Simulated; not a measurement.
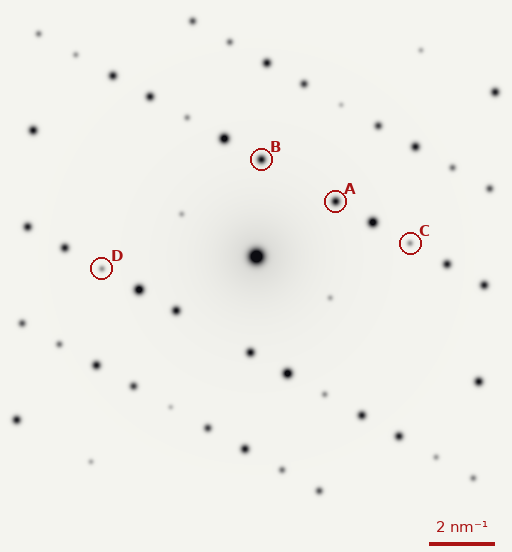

Kinematic zone-axis pattern, calculated for 100 keV electrons with B = 0.8 Å². The zone axis points towards the electron source and the pattern is seen from the source side.

The sample is Cm3Si2, space group Pbam (No. 55), a = 7.59 Å, b = 7.61 Å, c = 4.28 Å. Structure: coordinates from a relaxation at fixed volume with DFT PBE, scalar-relativistic, plane waves, PAW; the starting structure was generated, so it need not be a known form of this composition.

| atom | site | symmetry | x | y | z |
| --- | --- | --- | --- | --- | --- |
| Cm | 2a | ..2/m | 0.0000 | 0.0000 | 0.0000 |
| Cm | 4h | ..m | 0.1782 | 0.6767 | 0.5000 |
| Si | 4g | ..m | 0.3886 | 0.8845 | 0.0000 |

Spot A is indexed -1 -1 1 and spot B 1 -1 1.

Index the other marked spots.

C = 2A − B = -3 -1 1 (d = 2.095 Å). D = −2A + B = 3 1 -1 (d = 2.095 Å).

Find the zone axis.

The cross product of A and B is parallel to [011]; every spot obeys hu + kv + lw = 0.

Cost: the PBE fixed-volume relaxation behind this (10 atoms in its input) needed 2.6 min of wall time on 4 threads (processor not recorded). The program was a development build.
